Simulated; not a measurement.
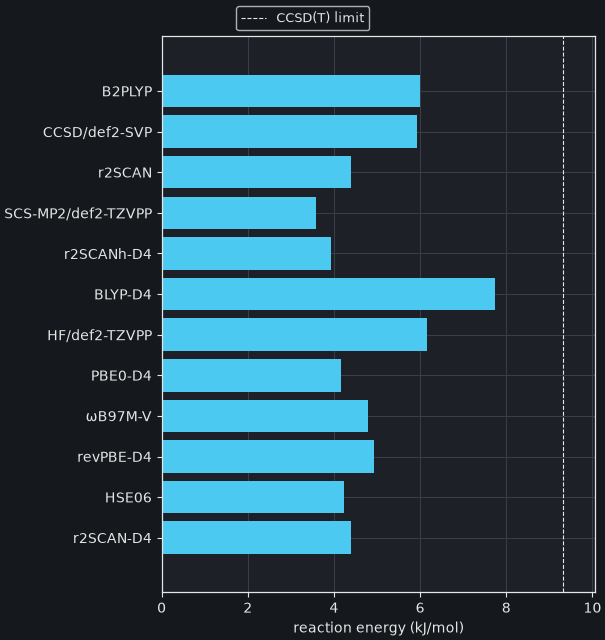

Electronic reaction energy of GaH₂OBr ([OH][GaH][Br]) + InBr₃ ([Br][In]([Br])[Br]) → GaHOBr₂ ([OH][Ga]([Br])[Br]) + InHBr₂ ([Br][InH][Br]) (SMILES in brackets) at several levels (functionals in def2-TZVPP unless a basis is named), isolated molecules at PBE0-D4 triple-zeta geometries, minima by their frequencies, no zero-point or thermal terms. The line is frozen-core CCSD(T) at the basis limit (MP2 extrapolated from triple and quadruple zeta, plus CCSD(T) less MP2 in a smaller set). B2PLYP holds a correlation term that converges slowly with the basis, so part of the distance to the limit is basis error. No dispersion term is added to B2PLYP, r2SCAN and HSE06. The distance of CCSD/def2-SVP and SCS-MP2/def2-TZVPP to the limit includes basis error. Core potentials past Kr. The limit lies 7.6 kJ/mol from CCSD(T)/def2-TZVPP, so the line itself is uncertain by a part of that.

Question: What do zero-point energy and temperature add?

Answer: Zero-point change −1.7 kJ/mol; at 298.15 K and 1 bar the CCSD(T) limit plus thermal terms gives an enthalpy of reaction of 7.5 and a free energy of 5.1 kJ/mol (harmonic PBE0-D4 modes, ideal gas).

Question: What range do the values span, the line included?

Answer: From 3.6 kJ/mol (SCS-MP2/def2-TZVPP) to 9.3 kJ/mol (CCSD(T) limit).

Known limits of this run: no scalar relativity up to krypton; outer-core shells are correlated without core-valence functions, which makes the correlated values less sure; spin-orbit coupling is left out, and with In it can shift these values.
